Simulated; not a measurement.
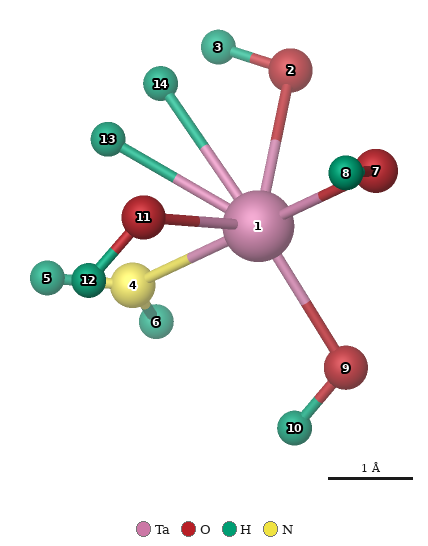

Figure 1. The structure as given in the input (ball-and-stick view, seen at a tilt; atoms are numbered from 1 in the order of the input). Sticks mark near contacts. Bond lengths as drawn: H–N 1.06 Å, H–O 1.01 Å, H–Ta 2.10 to 2.25 Å, N–Ta 2.16 Å and O–Ta 2.02 to 2.37 Å.

# Geometry relaxation, with input and output: TaNH$_{8}$O$_{4}$ (part 1 of 2)

TaNH$_{8}$O$_{4}$, computed with RKS PBE-D4/def2-SVP.

The input holds or restrains some coordinates. It belongs to a series of runs on one base structure; here: pulled along the bonds that form and break, towards end A. Figures and captions count atoms from 1; the log counts them from 0 in places.

**Input**
```yaml
crystal:
  periodic: [false, false, false]
  atoms:
    - { symbol: Ta, position_ang: [0.0, 0.0, 0.0] }
    - { symbol: O, position_ang: [2.37, 0.0, 0.0] }
    - { symbol: H, position_ang: [2.7071, -0.5308, 0.7903] }
    - { symbol: "N", position_ang: [0.0, 0.0, 2.16] }
    - { symbol: H, position_ang: [-0.2456, -0.8845, 2.69] }
    - { symbol: H, position_ang: [0.2456, 0.8845, 2.69] }
    - { symbol: O, position_ang: [0.0, 0.0, -2.02] }
    - { symbol: H, position_ang: [-0.6343, -0.71, -2.3571] }
    - { symbol: O, position_ang: [-1.01, 1.7493, 0.0] }
    - { symbol: H, position_ang: [-1.4859, 1.8638, 0.8834] }
    - { symbol: O, position_ang: [-1.01, -1.7493, 0.0] }
    - { symbol: H, position_ang: [-1.6563, -1.7655, 0.776] }
    - { symbol: H, position_ang: [0.6622, -1.6867, 1.0613] }
    - { symbol: H, position_ang: [1.6714, -1.2751, 0.8023] }
basis:
  gaussian: { orbitals: def2-SVP }
hamiltonian:
  xc: pbe
  dispersion: d4
relax:
  f_tol: 0.15
  max_steps: 25
  restrain:
    - { distance: [0, 12], at: 3.0, k: 30.0 }
    - { distance: [13, 1], at: 2.21, k: 30.0 }
    - { distance: [0, 1], at: 2.02, k: 30.0 }
    - { distance: [13, 12], at: 0.66, k: 30.0 }
output:
  orbitals: {}
```

Hardware: 4 threads of Arm Neoverse V2, 24 GiB of memory available, shared host.

Command:
```bash
dft run input.yaml --threads 4 --pin off --max-ram 5120MiB --backend cpu --events-out ev --progress --plain --runs-dir out
```

**The program's output**
```
The last accepted step is kept in [file] (removed where the run ends without a failure and the disk answers)
Engine: dft, aarch64-unknown-linux-gnu
Functional definition: PBE
  parameter kappa = 0.804
  parameter beta = 0.06672455060314922
  exchange = pbe_x(kappa = kappa, mu = beta*pi^2/3)
  correlation = pbe_c(beta = beta)
1512 factors; their error is unknown
mean field evaluation 1: about -11313.7120 eV, gradient 1.3e2 eV
mean field evaluation 2: about -10935.9414 eV, gradient 3.7e2 eV
mean field evaluation 4: about -11335.4348 eV, gradient 6.7e1 eV
mean field evaluation 8: about -11344.6065 eV, gradient 2.7e0 eV
mean field evaluation 16: about -11344.5610 eV, gradient 2.8e-2 eV
mean field -11344.56102807 eV, -416.9049281618 hartree, gradient 6.0e-5 eV, S^2 0.000000; 0 other end points of the search recorded, 0 dependent functions left out
the calculation of the forces begins
reference -11344.56109746 eV, -416.9049307119 hartree; 30, 30 occupied and 112, 112 virtual orbitals, 1512 factors
relax step   1: F+E_penalty+E_count = -11344.83164843 eV  Δ(F+E_penalty+E_count) = +0.000e0 eV  max|allowed force component| = 3.735e0 eV/Å  E_restraint = 21.69374169 eV  max|allowed force component, restraints' pulls added| = 2.444e1 eV/Å  Δτ_max = 0.0000 Å  (35 SCF iters, accepted)
  distance Ta 0 - H 12 = 2.1000 Å
  distance H 13 - O 1 = 1.6606 Å
  distance Ta 0 - O 1 = 2.3700 Å
  distance H 13 - H 12 = 1.1203 Å
these checks for a lower state are left out or cut short: starts, cluster_reference, orbital_swaps, neighbouring_geometries, increment
1512 factors; their error is unknown
mean field evaluation 32: about -11345.6894 eV, gradient 1.6e-5 eV
mean field -11345.68937604 eV, -416.9463941849 hartree, gradient 1.6e-5 eV, S^2 0.000000; 0 other end points of the search recorded, 0 dependent functions left out
[... from here on the field's lines of each further geometry are left out, up to the last ...]
relax step   2: F+E_penalty+E_count = -11345.95871470 eV  Δ(F+E_penalty+E_count) = -1.127e0 eV  max|allowed force component| = 2.441e0 eV/Å  E_restraint = 9.44296107 eV  max|allowed force component, restraints' pulls added| = 1.398e1 eV/Å  Δτ_max = 0.1948 Å  (45 SCF iters, accepted)
relax step   3: F+E_penalty+E_count = -11346.62725430 eV  Δ(F+E_penalty+E_count) = -6.685e-1 eV  max|allowed force component| = 4.106e0 eV/Å  E_restraint = 2.37417737 eV  max|allowed force component, restraints' pulls added| = 8.109e0 eV/Å  Δτ_max = 0.1935 Å  (38 SCF iters, accepted)
relax step   4: F+E_penalty+E_count = -11347.50074629 eV  Δ(F+E_penalty+E_count) = -8.735e-1 eV  max|allowed force component| = 3.400e0 eV/Å  E_restraint = 0.44741412 eV  max|allowed force component, restraints' pulls added| = 4.178e0 eV/Å  Δτ_max = 0.1947 Å  (38 SCF iters, accepted)
relax step   5: F+E_penalty+E_count = -11348.22109773 eV  Δ(F+E_penalty+E_count) = -7.204e-1 eV  max|allowed force component| = 1.393e0 eV/Å  E_restraint = 0.09349310 eV  max|allowed force component, restraints' pulls added| = 1.207e0 eV/Å  Δτ_max = 0.1946 Å  (38 SCF iters, accepted)
relax step   6: F+E_penalty+E_count = -11348.41180522 eV  Δ(F+E_penalty+E_count) = -1.907e-1 eV  max|allowed force component| = 1.217e0 eV/Å  E_restraint = 0.09952178 eV  max|allowed force component, restraints' pulls added| = 1.126e0 eV/Å  Δτ_max = 0.2000 Å  (37 SCF iters, accepted)
relax step   7: F+E_penalty+E_count = -11348.55656491 eV  Δ(F+E_penalty+E_count) = -1.448e-1 eV  max|allowed force component| = 1.237e0 eV/Å  E_restraint = 0.13614615 eV  max|allowed force component, restraints' pulls added| = 1.619e0 eV/Å  Δτ_max = 0.1934 Å  (38 SCF iters, accepted)
relax step   8: F+E_penalty+E_count = -11348.67137668 eV  Δ(F+E_penalty+E_count) = -1.148e-1 eV  max|allowed force component| = 1.428e0 eV/Å  E_restraint = 0.08196731 eV  max|allowed force component, restraints' pulls added| = 5.829e-1 eV/Å  Δτ_max = 0.2000 Å  (38 SCF iters, accepted)
relax step   9: F+E_penalty+E_count = -11348.70789775 eV  Δ(F+E_penalty+E_count) = -3.652e-2 eV  max|allowed force component| = 1.421e0 eV/Å  E_restraint = 0.08253056 eV  max|allowed force component, restraints' pulls added| = 5.449e-1 eV/Å  Δτ_max = 0.1998 Å  (37 SCF iters, accepted)
relax step  10: F+E_penalty+E_count = -11348.74404305 eV  Δ(F+E_penalty+E_count) = -3.615e-2 eV  max|allowed force component| = 1.419e0 eV/Å  E_restraint = 0.11640032 eV  max|allowed force component, restraints' pulls added| = 9.737e-1 eV/Å  Δτ_max = 0.1526 Å  (40 SCF iters, accepted)
the calculation of the forces begins
reference -11348.48213574 eV, -417.0490262109 hartree; 30, 30 occupied and 112, 112 virtual orbitals, 1512 factors
relax step  11: F+E_penalty+E_count = -11348.74708242 eV  Δ(F+E_penalty+E_count) = -3.039e-3 eV  max|allowed force component| = 1.522e0 eV/Å  E_restraint = 0.07694369 eV  max|allowed force component, restraints' pulls added| = 1.323e-1 eV/Å  Δτ_max = 0.2000 Å  (39 SCF iters, accepted)
  distance Ta 0 - H 12 = 3.0076 Å
  distance H 13 - O 1 = 2.2185 Å
  distance Ta 0 - O 1 = 1.9887 Å
  distance H 13 - H 12 = 0.7234 Å
1512 factors; their error is unknown
mean field evaluation 128: about -11348.4821 eV, gradient 1.5e-5 eV
```

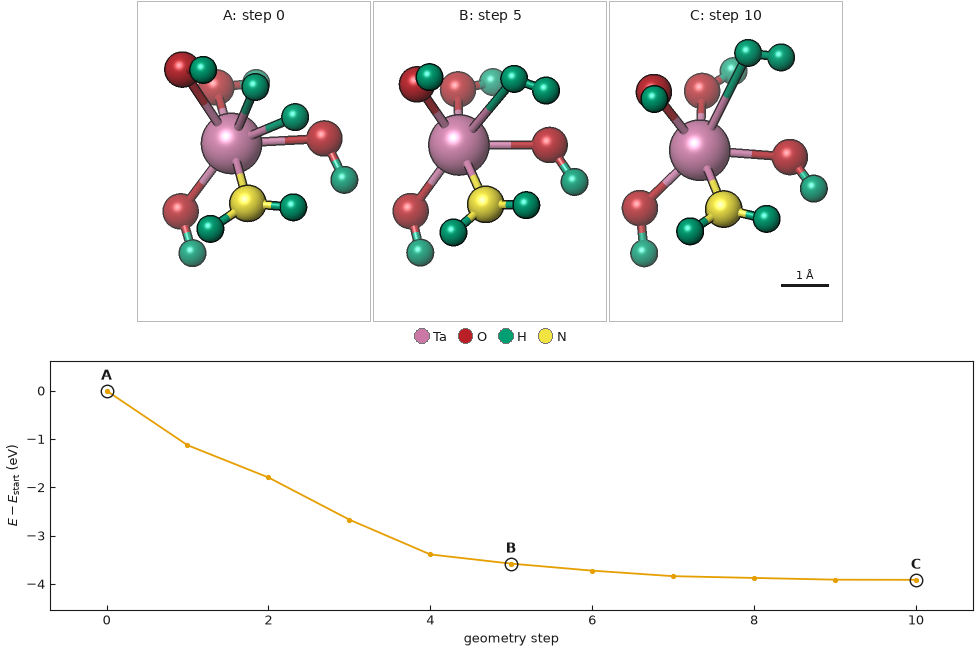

Figure 2. Frames of the restrained relaxation (ball-and-stick view, seen at an oblique angle) above the curves, on which the letters mark them (the first geometry is step 0 here and step 1 in the log).

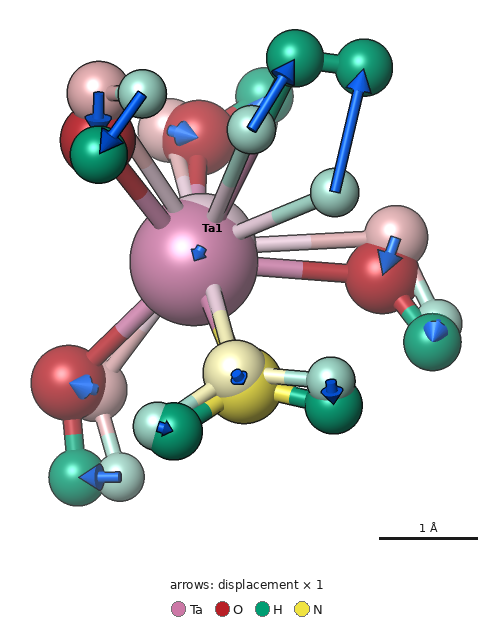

Figure 3. Start (faint) and end (solid) with the displacements as blue arrows, at true length (ball-and-stick view, seen at an oblique angle). The two geometries are laid on each other by the best rigid fit. The energy falls by 3.915 eV in 10 geometry steps. Largest force component: 3.7 eV/Å at the start, 1.5 eV/Å at the end. The largest move after the best rigid fit is that of H13, 1.31 Å. Largest moves by element: H 1.31 Å, O 0.51 Å, N 0.19 Å, Ta 0.17 Å. Among the contacts that change: Ta1–H13 2.100 → 3.008 Å, Ta1–H14 2.250 → 2.803 Å, H13–H14 1.120 → 0.723 Å, Ta1–O2 2.370 → 1.989 Å. New bonds form: H13–H14 (1.12 → 0.72 Å). Bonds break: Ta1–H13 (2.10 → 3.01 Å). Among the angles that change: Ta1–O7–H8 109.5° → 137.5°, O7–Ta1–H14 110.9° → 85.3°, N4–Ta1–H14 69.1° → 87.1°. (Atoms are counted from 1 in the order of the input.)

```
mean field -11348.48206597 eV, -417.0490236469 hartree, gradient 1.4e-5 eV, S^2 0.000000; 1 other end points of the search recorded, 0 dependent functions left out
the calculation of the forces begins
reference -11348.48213574 eV, -417.0490262109 hartree; 30, 30 occupied and 112, 112 virtual orbitals, 1512 factors
Total energy: -11348.74715220 eV, -417.0587653861 hartree
Atom 0 at    -0.020088     0.117333     0.096333 Å, force     0.866989     0.221403     0.121479 eV/Å
Atom 1 at     1.964377     0.222821     0.171645 Å, force    -0.889511     0.167945     0.016733 eV/Å
Atom 2 at     2.417546     0.148835     1.030292 Å, force    -0.022080     0.004204    -0.017600 eV/Å
Atom 3 at    -0.217689     0.048077     2.134938 Å, force    -0.011479    -0.007909    -0.107364 eV/Å
Atom 4 at    -0.546160    -0.710692     2.740385 Å, force     0.042994     0.052568     0.046940 eV/Å
Atom 5 at     0.113345     0.821224     2.726828 Å, force    -0.005973    -0.043351     0.073954 eV/Å
Atom 6 at    -0.025032    -0.320599    -1.777004 Å, force    -0.072554    -0.015765     0.017760 eV/Å
Atom 7 at    -0.366037    -1.029522    -2.344173 Å, force     0.012599    -0.037412    -0.038028 eV/Å
Atom 8 at    -0.683240     1.918489     0.005859 Å, force    -0.011848    -0.056969     0.001774 eV/Å
Atom 9 at    -1.377344     2.293171     0.576159 Å, force     0.029992    -0.024345    -0.046060 eV/Å
Atom 10 at    -1.204339    -1.447990     0.242928 Å, force    -0.018070     0.040297    -0.019904 eV/Å
Atom 11 at    -1.617545    -1.645360     1.102542 Å, force     0.039185     0.022723    -0.045759 eV/Å
Atom 12 at     1.357697    -2.536128     0.423083 Å, force    -1.113690    -1.521648     0.198827 eV/Å
Atom 13 at     1.818708    -1.983959     0.346387 Å, force     1.153447     1.198259    -0.202752 eV/Å
Dipole moment:    -0.318314    -0.073850     0.753288 e Å
```

**Trajectory as extended XYZ (Å, eV, eV/Å), 8 of the 11 frames kept, from step=1 to step=11**
```
14
Properties=species:S:1:pos:R:3:forces:R:3 step=1 energy=-11344.83165
Ta    0.0000    0.0000    0.0000    2.3254  -0.4512   0.3376
O     2.3700    0.0000    0.0000   -2.1115  -0.0474   0.4875
H     2.7071   -0.5308    0.7903    0.3215   1.2833  -0.7380
N     0.0000    0.0000    2.1600   -0.8886   0.7262  -1.0581
H    -0.2456   -0.8845    2.6900    0.7447   1.5962   0.0209
H     0.2456    0.8845    2.6900   -0.7131  -1.3454  -0.0023
O     0.0000    0.0000   -2.0200   -0.9522  -1.4076   1.5122
H    -0.6343   -0.7100   -2.3571    0.8957   1.0429   0.1100
O    -1.0100    1.7493    0.0000    0.4120  -1.7224   1.4480
H    -1.4859    1.8638    0.8834    0.6567  -0.0161  -1.1011
O    -1.0100   -1.7493    0.0000   -1.1747   1.7815   0.7509
H    -1.6563   -1.7655    0.7760    0.7276  -0.1417  -1.1054
H     0.6622   -1.6867    1.0613    3.4913   0.5092  -0.8559
H     1.6714   -1.2751    0.8023   -3.7348  -1.8076   0.1937
```

Time and hardware: the PBE-D4/def2-SVP relaxation behind this (14 atoms in its input) needed 27 s (wall time) on 4 threads of Arm Neoverse V2. The machine was shared with other jobs. The program was a development build.
